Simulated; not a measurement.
# Molecular dynamics, with input and output: SiH₅F (part 1 of 5)

The run: molecular dynamics of SiH₅F. Method and program: RKS PBE/def2-SVP.

It belongs to a series of runs on one base structure; here: dynamics from the highest image of the converged band. Figures and captions count atoms from 1; the log counts them from 0 in places.

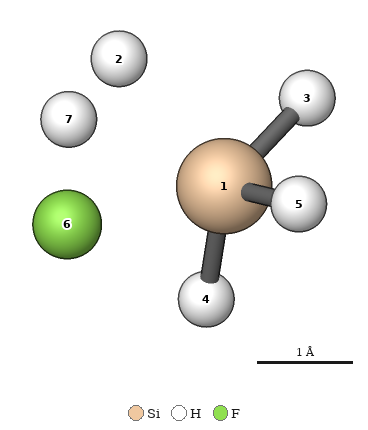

Figure 1. The structure as given in the input (ball-and-stick view, seen at a tilt; atoms are numbered from 1 in the order of the input). Bond lengths as drawn: H–Si 1.50 to 1.52 Å.

The input:
```yaml
crystal:
  periodic: [false, false, false]
  atoms:
    - { symbol: Si, position_ang: [-0.202962, 0.000238, -0.045388] }
    - { symbol: H, position_ang: [0.064728, -0.001362, 1.676019] }
    - { symbol: H, position_ang: [1.314723, 0.000941, -0.064837] }
    - { symbol: H, position_ang: [-0.562147, 1.283002, -0.731392] }
    - { symbol: H, position_ang: [-0.561428, -1.283252, -0.730325] }
    - { symbol: F, position_ang: [-1.897633, 0.000988, 0.900747] }
    - { symbol: H, position_ang: [-0.92098, -0.000556, 1.635573] }
basis:
  gaussian: { orbitals: def2-SVP }
hamiltonian:
  xc: pbe
md:
  timestep: 0.5
  n_steps: 200
  ensemble: nve
  temperature: 300.0
  initial_velocities: maxwell_boltzmann
  seed: 7984
```

Command:
```bash
dft run input.yaml --threads 1 --pin off --max-ram 2048MiB --backend cpu --events-out ev --progress --plain --runs-dir out
```

Output:
```
Engine: dft, x86_64-unknown-linux-gnu
Functional definition: PBE
  parameter kappa = 0.804
  parameter beta = 0.06672455060314922
  exchange = pbe_x(kappa = kappa, mu = beta*pi^2/3)
  correlation = pbe_c(beta = beta)
634 factors; their error is unknown
mean field evaluation 1: about -10661.0510 eV, gradient 2.8e1 eV
mean field evaluation 2: about -10656.9650 eV, gradient 6.0e1 eV
mean field evaluation 4: about -10662.4509 eV, gradient 1.3e0 eV
mean field evaluation 8: about -10662.4166 eV, gradient 3.8e-2 eV
mean field -10662.41659907 eV, -391.8365827703 hartree, gradient 3.7e-5 eV, S^2 0.000000; 0 other end points of the search recorded, 0 dependent functions left out
the calculation of the forces begins
reference -10662.41662725 eV, -391.8365838057 hartree; 14, 14 occupied and 43, 43 virtual orbitals, 634 factors
md step     0: t =     0.00 fs  T =   300.0 K  F+E_penalty+E_count = -10662.41659907 eV  E_kin = 0.193890 eV  conserved = -10662.22270907 eV  (22 SCF iters)
these checks for a lower state are left out or cut short: starts, cluster_reference, orbital_swaps, neighbouring_geometries, increment
634 factors; their error is unknown
mean field evaluation 16: about -10662.4523 eV, gradient 1.7e-3 eV
mean field -10662.41306502 eV, -391.8364528964 hartree, gradient 6.2e-6 eV, S^2 0.000000; 0 other end points of the search recorded, 0 dependent functions left out
the calculation of the forces begins
reference -10662.41309314 eV, -391.8364539298 hartree; 14, 14 occupied and 43, 43 virtual orbitals, 634 factors
md step     1: t =     0.50 fs  T =   294.6 K  F+E_penalty+E_count = -10662.41306502 eV  E_kin = 0.190376 eV  conserved = -10662.22268923 eV  (27 SCF iters)
[... from here on the SCF iterations and repeated set-up lines of each step are left out, up to the last step ...]
md step     2: t =     1.00 fs  T =   278.9 K  F+E_penalty+E_count = -10662.40287062 eV  E_kin = 0.180255 eV  conserved = -10662.22261518 eV  (27 SCF iters)
md step     3: t =     1.50 fs  T =   254.9 K  F+E_penalty+E_count = -10662.38722230 eV  E_kin = 0.164725 eV  conserved = -10662.22249687 eV  (27 SCF iters)
md step     4: t =     2.00 fs  T =   225.4 K  F+E_penalty+E_count = -10662.36802318 eV  E_kin = 0.145671 eV  conserved = -10662.22235170 eV  (27 SCF iters)
md step     5: t =     2.50 fs  T =   194.0 K  F+E_penalty+E_count = -10662.34758992 eV  E_kin = 0.125386 eV  conserved = -10662.22220387 eV  (27 SCF iters)
md step     6: t =     3.00 fs  T =   164.3 K  F+E_penalty+E_count = -10662.32827721 eV  E_kin = 0.106199 eV  conserved = -10662.22207789 eV  (27 SCF iters)
md step     7: t =     3.50 fs  T =   139.4 K  F+E_penalty+E_count = -10662.31208837 eV  E_kin = 0.090094 eV  conserved = -10662.22199449 eV  (27 SCF iters)
md step     8: t =     4.00 fs  T =   121.3 K  F+E_penalty+E_count = -10662.30035485 eV  E_kin = 0.078390 eV  conserved = -10662.22196453 eV  (27 SCF iters)
md step     9: t =     4.50 fs  T =   110.8 K  F+E_penalty+E_count = -10662.29356595 eV  E_kin = 0.071579 eV  conserved = -10662.22198687 eV  (27 SCF iters)
md step    10: t =     5.00 fs  T =   107.3 K  F+E_penalty+E_count = -10662.29138281 eV  E_kin = 0.069333 eV  conserved = -10662.22204986 eV  (27 SCF iters)
md step    11: t =     5.50 fs  T =   109.4 K  F+E_penalty+E_count = -10662.29281624 eV  E_kin = 0.070681 eV  conserved = -10662.22213559 eV  (27 SCF iters)
md step    12: t =     6.00 fs  T =   114.9 K  F+E_penalty+E_count = -10662.29650409 eV  E_kin = 0.074279 eV  conserved = -10662.22222523 eV  (27 SCF iters)
md step    13: t =     6.50 fs  T =   121.8 K  F+E_penalty+E_count = -10662.30100865 eV  E_kin = 0.078706 eV  conserved = -10662.22230273 eV  (27 SCF iters)
md step    14: t =     7.00 fs  T =   128.0 K  F+E_penalty+E_count = -10662.30507154 eV  E_kin = 0.082715 eV  conserved = -10662.22235694 eV  (27 SCF iters)
md step    15: t =     7.50 fs  T =   132.2 K  F+E_penalty+E_count = -10662.30779485 eV  E_kin = 0.085412 eV  conserved = -10662.22238306 eV  (27 SCF iters)
md step    16: t =     8.00 fs  T =   133.6 K  F+E_penalty+E_count = -10662.30873976 eV  E_kin = 0.086361 eV  conserved = -10662.22237865 eV  (23 SCF iters)
md step    17: t =     8.50 fs  T =   132.5 K  F+E_penalty+E_count = -10662.30796506 eV  E_kin = 0.085621 eV  conserved = -10662.22234399 eV  (27 SCF iters)
md step    18: t =     9.00 fs  T =   129.6 K  F+E_penalty+E_count = -10662.30601563 eV  E_kin = 0.083733 eV  conserved = -10662.22228278 eV  (27 SCF iters)
md step    19: t =     9.50 fs  T =   126.4 K  F+E_penalty+E_count = -10662.30386478 eV  E_kin = 0.081665 eV  conserved = -10662.22220028 eV  (27 SCF iters)
md step    20: t =    10.00 fs  T =   124.9 K  F+E_penalty+E_count = -10662.30281802 eV  E_kin = 0.080711 eV  conserved = -10662.22210684 eV  (27 SCF iters)
md step    21: t =    10.50 fs  T =   127.4 K  F+E_penalty+E_count = -10662.30436098 eV  E_kin = 0.082347 eV  conserved = -10662.22201378 eV  (27 SCF iters)
md step    22: t =    11.00 fs  T =   136.2 K  F+E_penalty+E_count = -10662.30996777 eV  E_kin = 0.088032 eV  conserved = -10662.22193539 eV  (27 SCF iters)
md step    23: t =    11.50 fs  T =   153.2 K  F+E_penalty+E_count = -10662.32087531 eV  E_kin = 0.098989 eV  conserved = -10662.22188599 eV  (27 SCF iters)
md step    24: t =    12.00 fs  T =   179.5 K  F+E_penalty+E_count = -10662.33786097 eV  E_kin = 0.115984 eV  conserved = -10662.22187725 eV  (27 SCF iters)
md step    25: t =    12.50 fs  T =   215.3 K  F+E_penalty+E_count = -10662.36106467 eV  E_kin = 0.139149 eV  conserved = -10662.22191611 eV  (27 SCF iters)
md step    26: t =    13.00 fs  T =   259.8 K  F+E_penalty+E_count = -10662.38989106 eV  E_kin = 0.167888 eV  conserved = -10662.22200308 eV  (27 SCF iters)
md step    27: t =    13.50 fs  T =   310.8 K  F+E_penalty+E_count = -10662.42301060 eV  E_kin = 0.200876 eV  conserved = -10662.22213507 eV  (27 SCF iters)
md step    28: t =    14.00 fs  T =   365.4 K  F+E_penalty+E_count = -10662.45843665 eV  E_kin = 0.236131 eV  conserved = -10662.22230583 eV  (27 SCF iters)
md step    29: t =    14.50 fs  T =   419.5 K  F+E_penalty+E_count = -10662.49364663 eV  E_kin = 0.271136 eV  conserved = -10662.22251058 eV  (27 SCF iters)
md step    30: t =    15.00 fs  T =   468.8 K  F+E_penalty+E_count = -10662.52570185 eV  E_kin = 0.302958 eV  conserved = -10662.22274434 eV  (26 SCF iters)
md step    31: t =    15.50 fs  T =   508.1 K  F+E_penalty+E_count = -10662.55138518 eV  E_kin = 0.328389 eV  conserved = -10662.22299635 eV  (26 SCF iters)
md step    32: t =    16.00 fs  T =   532.6 K  F+E_penalty+E_count = -10662.56747281 eV  E_kin = 0.344249 eV  conserved = -10662.22322414 eV  (26 SCF iters)
md step    33: t =    16.50 fs  T =   538.6 K  F+E_penalty+E_count = -10662.57144574 eV  E_kin = 0.348112 eV  conserved = -10662.22333327 eV  (26 SCF iters)
md step    34: t =    17.00 fs  T =   525.7 K  F+E_penalty+E_count = -10662.56293729 eV  E_kin = 0.339761 eV  conserved = -10662.22317625 eV  (23 SCF iters)
md step    35: t =    17.50 fs  T =   500.0 K  F+E_penalty+E_count = -10662.54577690 eV  E_kin = 0.323134 eV  conserved = -10662.22264304 eV  (27 SCF iters)
md step    36: t =    18.00 fs  T =   475.6 K  F+E_penalty+E_count = -10662.52923751 eV  E_kin = 0.307394 eV  conserved = -10662.22184310 eV  (27 SCF iters)
md step    37: t =    18.50 fs  T =   471.6 K  F+E_penalty+E_count = -10662.52597078 eV  E_kin = 0.304767 eV  conserved = -10662.22120390 eV  (27 SCF iters)
md step    38: t =    19.00 fs  T =   501.9 K  F+E_penalty+E_count = -10662.54559734 eV  E_kin = 0.324383 eV  conserved = -10662.22121458 eV  (26 SCF iters)
md step    39: t =    19.50 fs  T =   566.1 K  F+E_penalty+E_count = -10662.58781071 eV  E_kin = 0.365864 eV  conserved = -10662.22194638 eV  (26 SCF iters)
md step    40: t =    20.00 fs  T =   647.7 K  F+E_penalty+E_count = -10662.64153650 eV  E_kin = 0.418593 eV  conserved = -10662.22294345 eV  (27 SCF iters)
md step    41: t =    20.50 fs  T =   724.0 K  F+E_penalty+E_count = -10662.69154135 eV  E_kin = 0.467891 eV  conserved = -10662.22365078 eV  (27 SCF iters)
md step    42: t =    21.00 fs  T =   778.0 K  F+E_penalty+E_count = -10662.72664689 eV  E_kin = 0.502822 eV  conserved = -10662.22382504 eV  (27 SCF iters)
md step    43: t =    21.50 fs  T =   804.8 K  F+E_penalty+E_count = -10662.74366532 eV  E_kin = 0.520114 eV  conserved = -10662.22355102 eV  (27 SCF iters)
md step    44: t =    22.00 fs  T =   809.9 K  F+E_penalty+E_count = -10662.74645353 eV  E_kin = 0.523410 eV  conserved = -10662.22304386 eV  (27 SCF iters)
md step    45: t =    22.50 fs  T =   805.0 K  F+E_penalty+E_count = -10662.74276154 eV  E_kin = 0.520263 eV  conserved = -10662.22249886 eV  (27 SCF iters)
md step    46: t =    23.00 fs  T =   803.2 K  F+E_penalty+E_count = -10662.74115701 eV  E_kin = 0.519107 eV  conserved = -10662.22204979 eV  (27 SCF iters)
md step    47: t =    23.50 fs  T =   815.4 K  F+E_penalty+E_count = -10662.74879456 eV  E_kin = 0.527008 eV  conserved = -10662.22178641 eV  (26 SCF iters)
md step    48: t =    24.00 fs  T =   848.1 K  F+E_penalty+E_count = -10662.76988983 eV  E_kin = 0.548112 eV  conserved = -10662.22177828 eV  (26 SCF iters)
md step    49: t =    24.50 fs  T =   901.3 K  F+E_penalty+E_count = -10662.80459427 eV  E_kin = 0.582515 eV  conserved = -10662.22207897 eV  (26 SCF iters)
md step    50: t =    25.00 fs  T =   967.9 K  F+E_penalty+E_count = -10662.84824056 eV  E_kin = 0.625544 eV  conserved = -10662.22269633 eV  (26 SCF iters)
md step    51: t =    25.50 fs  T =  1033.5 K  F+E_penalty+E_count = -10662.89147183 eV  E_kin = 0.667961 eV  conserved = -10662.22351087 eV  (25 SCF iters)
md step    52: t =    26.00 fs  T =  1080.4 K  F+E_penalty+E_count = -10662.92244755 eV  E_kin = 0.698270 eV  conserved = -10662.22417794 eV  (23 SCF iters)
md step    53: t =    26.50 fs  T =  1095.9 K  F+E_penalty+E_count = -10662.93240718 eV  E_kin = 0.708263 eV  conserved = -10662.22414384 eV  (25 SCF iters)
md step    54: t =    27.00 fs  T =  1084.2 K  F+E_penalty+E_count = -10662.92378613 eV  E_kin = 0.700746 eV  conserved = -10662.22304059 eV  (25 SCF iters)
md step    55: t =    27.50 fs  T =  1072.7 K  F+E_penalty+E_count = -10662.91465604 eV  E_kin = 0.693266 eV  conserved = -10662.22139038 eV  (25 SCF iters)
md step    56: t =    28.00 fs  T =  1097.6 K  F+E_penalty+E_count = -10662.92997596 eV  E_kin = 0.709361 eV  conserved = -10662.22061535 eV  (25 SCF iters)
md step    57: t =    28.50 fs  T =  1175.0 K  F+E_penalty+E_count = -10662.98100601 eV  E_kin = 0.759428 eV  conserved = -10662.22157837 eV  (25 SCF iters)
md step    58: t =    29.00 fs  T =  1284.1 K  F+E_penalty+E_count = -10663.05334765 eV  E_kin = 0.829901 eV  conserved = -10662.22344633 eV  (25 SCF iters)
md step    59: t =    29.50 fs  T =  1383.1 K  F+E_penalty+E_count = -10663.11861432 eV  E_kin = 0.893868 eV  conserved = -10662.22474619 eV  (25 SCF iters)
md step    60: t =    30.00 fs  T =  1440.4 K  F+E_penalty+E_count = -10663.15578616 eV  E_kin = 0.930911 eV  conserved = -10662.22487510 eV  (25 SCF iters)
md step    61: t =    30.50 fs  T =  1449.8 K  F+E_penalty+E_count = -10663.16114682 eV  E_kin = 0.936984 eV  conserved = -10662.22416257 eV  (25 SCF iters)
md step    62: t =    31.00 fs  T =  1425.4 K  F+E_penalty+E_count = -10663.14442949 eV  E_kin = 0.921255 eV  conserved = -10662.22317455 eV  (25 SCF iters)
md step    63: t =    31.50 fs  T =  1389.8 K  F+E_penalty+E_count = -10663.12049774 eV  E_kin = 0.898200 eV  conserved = -10662.22229794 eV  (26 SCF iters)
md step    64: t =    32.00 fs  T =  1363.7 K  F+E_penalty+E_count = -10663.10305869 eV  E_kin = 0.881344 eV  conserved = -10662.22171433 eV  (26 SCF iters)
md step    65: t =    32.50 fs  T =  1361.5 K  F+E_penalty+E_count = -10663.10140665 eV  E_kin = 0.879909 eV  conserved = -10662.22149739 eV  (26 SCF iters)
md step    66: t =    33.00 fs  T =  1388.4 K  F+E_penalty+E_count = -10663.11899641 eV  E_kin = 0.897312 eV  conserved = -10662.22168410 eV  (26 SCF iters)
md step    67: t =    33.50 fs  T =  1439.8 K  F+E_penalty+E_count = -10663.15282058 eV  E_kin = 0.930538 eV  conserved = -10662.22228214 eV  (26 SCF iters)
md step    68: t =    34.00 fs  T =  1501.3 K  F+E_penalty+E_count = -10663.19350599 eV  E_kin = 0.970302 eV  conserved = -10662.22320404 eV  (26 SCF iters)
md step    69: t =    34.50 fs  T =  1551.8 K  F+E_penalty+E_count = -10663.22709816 eV  E_kin = 1.002948 eV  conserved = -10662.22415045 eV  (26 SCF iters)
md step    70: t =    35.00 fs  T =  1571.4 K  F+E_penalty+E_count = -10663.24013517 eV  E_kin = 1.015587 eV  conserved = -10662.22454803 eV  (26 SCF iters)
md step    71: t =    35.50 fs  T =  1554.4 K  F+E_penalty+E_count = -10663.22842192 eV  E_kin = 1.004607 eV  conserved = -10662.22381525 eV  (23 SCF iters)
md step    72: t =    36.00 fs  T =  1520.6 K  F+E_penalty+E_count = -10663.20488231 eV  E_kin = 0.982767 eV  conserved = -10662.22211527 eV  (24 SCF iters)
md step    73: t =    36.50 fs  T =  1508.5 K  F+E_penalty+E_count = -10663.19574440 eV  E_kin = 0.974933 eV  conserved = -10662.22081142 eV  (25 SCF iters)
md step    74: t =    37.00 fs  T =  1545.7 K  F+E_penalty+E_count = -10663.22024736 eV  E_kin = 0.998971 eV  conserved = -10662.22127629 eV  (25 SCF iters)
md step    75: t =    37.50 fs  T =  1622.0 K  F+E_penalty+E_count = -10663.27142346 eV  E_kin = 1.048299 eV  conserved = -10662.22312467 eV  (25 SCF iters)
md step    76: t =    38.00 fs  T =  1697.0 K  F+E_penalty+E_count = -10663.32147474 eV  E_kin = 1.096758 eV  conserved = -10662.22471684 eV  (25 SCF iters)
md step    77: t =    38.50 fs  T =  1733.1 K  F+E_penalty+E_count = -10663.34516955 eV  E_kin = 1.120105 eV  conserved = -10662.22506413 eV  (26 SCF iters)
md step    78: t =    39.00 fs  T =  1718.9 K  F+E_penalty+E_count = -10663.33526349 eV  E_kin = 1.110902 eV  conserved = -10662.22436191 eV  (26 SCF iters)
md step    79: t =    39.50 fs  T =  1667.5 K  F+E_penalty+E_count = -10663.30096731 eV  E_kin = 1.077715 eV  conserved = -10662.22325212 eV  (26 SCF iters)
md step    80: t =    40.00 fs  T =  1603.8 K  F+E_penalty+E_count = -10663.25873929 eV  E_kin = 1.036508 eV  conserved = -10662.22223159 eV  (26 SCF iters)
md step    81: t =    40.50 fs  T =  1551.7 K  F+E_penalty+E_count = -10663.22439440 eV  E_kin = 1.002852 eV  conserved = -10662.22154221 eV  (26 SCF iters)
md step    82: t =    41.00 fs  T =  1528.1 K  F+E_penalty+E_count = -10663.20885407 eV  E_kin = 0.987582 eV  conserved = -10662.22127235 eV  (26 SCF iters)
md step    83: t =    41.50 fs  T =  1539.4 K  F+E_penalty+E_count = -10663.21639927 eV  E_kin = 0.994946 eV  conserved = -10662.22145357 eV  (26 SCF iters)
md step    84: t =    42.00 fs  T =  1581.3 K  F+E_penalty+E_count = -10663.24408592 eV  E_kin = 1.022003 eV  conserved = -10662.22208257 eV  (26 SCF iters)
md step    85: t =    42.50 fs  T =  1638.4 K  F+E_penalty+E_count = -10663.28196835 eV  E_kin = 1.058898 eV  conserved = -10662.22307040 eV  (26 SCF iters)
md step    86: t =    43.00 fs  T =  1687.7 K  F+E_penalty+E_count = -10663.31490812 eV  E_kin = 1.090781 eV  conserved = -10662.22412675 eV  (26 SCF iters)
md step    87: t =    43.50 fs  T =  1706.5 K  F+E_penalty+E_count = -10663.32756246 eV  E_kin = 1.102885 eV  conserved = -10662.22467796 eV  (26 SCF iters)
md step    88: t =    44.00 fs  T =  1685.3 K  F+E_penalty+E_count = -10663.31328129 eV  E_kin = 1.089194 eV  conserved = -10662.22408775 eV  (26 SCF iters)
md step    89: t =    44.50 fs  T =  1640.9 K  F+E_penalty+E_count = -10663.28289489 eV  E_kin = 1.060495 eV  conserved = -10662.22239956 eV  (22 SCF iters)
md step    90: t =    45.00 fs  T =  1611.8 K  F+E_penalty+E_count = -10663.26260025 eV  E_kin = 1.041677 eV  conserved = -10662.22092309 eV  (25 SCF iters)
md step    91: t =    45.50 fs  T =  1629.4 K  F+E_penalty+E_count = -10663.27426239 eV  E_kin = 1.053086 eV  conserved = -10662.22117658 eV  (25 SCF iters)
md step    92: t =    46.00 fs  T =  1688.3 K  F+E_penalty+E_count = -10663.31408386 eV  E_kin = 1.091127 eV  conserved = -10662.22295646 eV  (25 SCF iters)
md step    93: t =    46.50 fs  T =  1749.8 K  F+E_penalty+E_count = -10663.35546107 eV  E_kin = 1.130865 eV  conserved = -10662.22459646 eV  (25 SCF iters)
md step    94: t =    47.00 fs  T =  1775.7 K  F+E_penalty+E_count = -10663.37259861 eV  E_kin = 1.147619 eV  conserved = -10662.22497923 eV  (25 SCF iters)
md step    95: t =    47.50 fs  T =  1753.8 K  F+E_penalty+E_count = -10663.35772913 eV  E_kin = 1.133485 eV  conserved = -10662.22424433 eV  (25 SCF iters)
md step    96: t =    48.00 fs  T =  1698.0 K  F+E_penalty+E_count = -10663.32046262 eV  E_kin = 1.097394 eV  conserved = -10662.22306895 eV  (25 SCF iters)
md step    97: t =    48.50 fs  T =  1634.2 K  F+E_penalty+E_count = -10663.27817991 eV  E_kin = 1.056181 eV  conserved = -10662.22199887 eV  (25 SCF iters)
md step    98: t =    49.00 fs  T =  1587.7 K  F+E_penalty+E_count = -10663.24740958 eV  E_kin = 1.026102 eV  conserved = -10662.22130728 eV  (25 SCF iters)
md step    99: t =    49.50 fs  T =  1575.1 K  F+E_penalty+E_count = -10663.23908959 eV  E_kin = 1.018001 eV  conserved = -10662.22108905 eV  (25 SCF iters)
md step   100: t =    50.00 fs  T =  1602.0 K  F+E_penalty+E_count = -10663.25670319 eV  E_kin = 1.035341 eV  conserved = -10662.22136237 eV  (25 SCF iters)
md step   101: t =    50.50 fs  T =  1661.4 K  F+E_penalty+E_count = -10663.29586699 eV  E_kin = 1.073763 eV  conserved = -10662.22210389 eV  (25 SCF iters)
md step   102: t =    51.00 fs  T =  1735.5 K  F+E_penalty+E_count = -10663.34486758 eV  E_kin = 1.121664 eV  conserved = -10662.22320312 eV  (25 SCF iters)
md step   103: t =    51.50 fs  T =  1798.6 K  F+E_penalty+E_count = -10663.38680345 eV  E_kin = 1.162450 eV  conserved = -10662.22435361 eV  (25 SCF iters)
md step   104: t =    52.00 fs  T =  1825.6 K  F+E_penalty+E_count = -10663.40484212 eV  E_kin = 1.179874 eV  conserved = -10662.22496830 eV  (25 SCF iters)
md step   105: t =    52.50 fs  T =  1805.6 K  F+E_penalty+E_count = -10663.39136115 eV  E_kin = 1.166971 eV  conserved = -10662.22438998 eV  (25 SCF iters)
md step   106: t =    53.00 fs  T =  1755.3 K  F+E_penalty+E_count = -10663.35706594 eV  E_kin = 1.134426 eV  conserved = -10662.22263997 eV  (25 SCF iters)
md step   107: t =    53.50 fs  T =  1714.6 K  F+E_penalty+E_count = -10663.32917671 eV  E_kin = 1.108139 eV  conserved = -10662.22103784 eV  (23 SCF iters)
md step   108: t =    54.00 fs  T =  1718.0 K  F+E_penalty+E_count = -10663.33150347 eV  E_kin = 1.110335 eV  conserved = -10662.22116838 eV  (25 SCF iters)
md step   109: t =    54.50 fs  T =  1762.8 K  F+E_penalty+E_count = -10663.36214933 eV  E_kin = 1.139268 eV  conserved = -10662.22288137 eV  (25 SCF iters)
md step   110: t =    55.00 fs  T =  1812.0 K  F+E_penalty+E_count = -10663.39557542 eV  E_kin = 1.171074 eV  conserved = -10662.22450181 eV  (25 SCF iters)
md step   111: t =    55.50 fs  T =  1828.0 K  F+E_penalty+E_count = -10663.40630927 eV  E_kin = 1.181428 eV  conserved = -10662.22488079 eV  (25 SCF iters)
md step   112: t =    56.00 fs  T =  1798.6 K  F+E_penalty+E_count = -10663.38661338 eV  E_kin = 1.162462 eV  conserved = -10662.22415124 eV  (25 SCF iters)
md step   113: t =    56.50 fs  T =  1737.6 K  F+E_penalty+E_count = -10663.34597959 eV  E_kin = 1.122983 eV  conserved = -10662.22299653 eV  (25 SCF iters)
```

Run time: the PBE/def2-SVP dynamics run behind this (7 atoms in its input) needed 1.9 min on one thread of Intel Xeon 6975P-C (Granite Rapids), with a peak memory of 0.11 GiB. The host was shared, and the program was a development build.
